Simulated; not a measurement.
# Electrostatic potential of Pb(110)-(1x2) missing row

A slab of Pb(110)-(1x2) missing row between vacuum on both sides (r²SCAN, 6 × 18 k-points in the plane). The curve is the electrostatic potential energy of an electron, averaged over planes parallel to the surface; zero is the Fermi level.

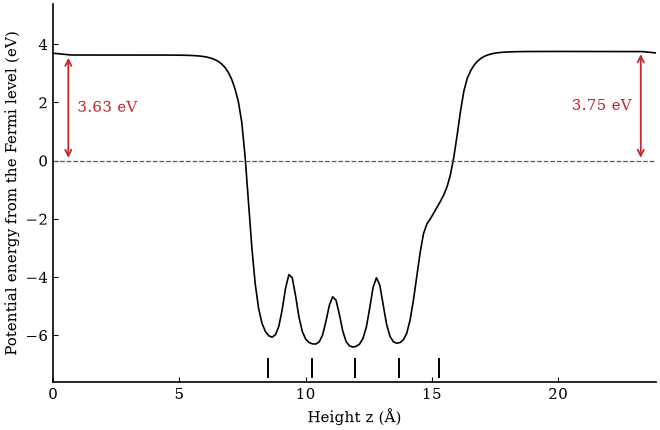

Away from the slab the potential is flat, and its height above the Fermi level is the work function: 3.75 eV on the upper face and 3.63 eV on the lower one. The difference of 0.12 eV is the step that the slab's dipole makes between its two sides. The ticks at the foot mark the five atomic layers, 6.8 Å from the first to the last. Rows are missing on the upper face alone. Near the atoms the curve depends on how their cores are smoothed; only its flat parts count here. With so few layers the work function can still change by about a tenth of an eV as the slab grows.

Values given without a source come from calculations.

Measured cost: 66 s on 4 threads of AMD EPYC 9R45 (Zen 5), shared host (SCF and DOS, r2SCAN, Pb, 9 atoms, k-mesh 6×18×1, cutoff 500 eV).
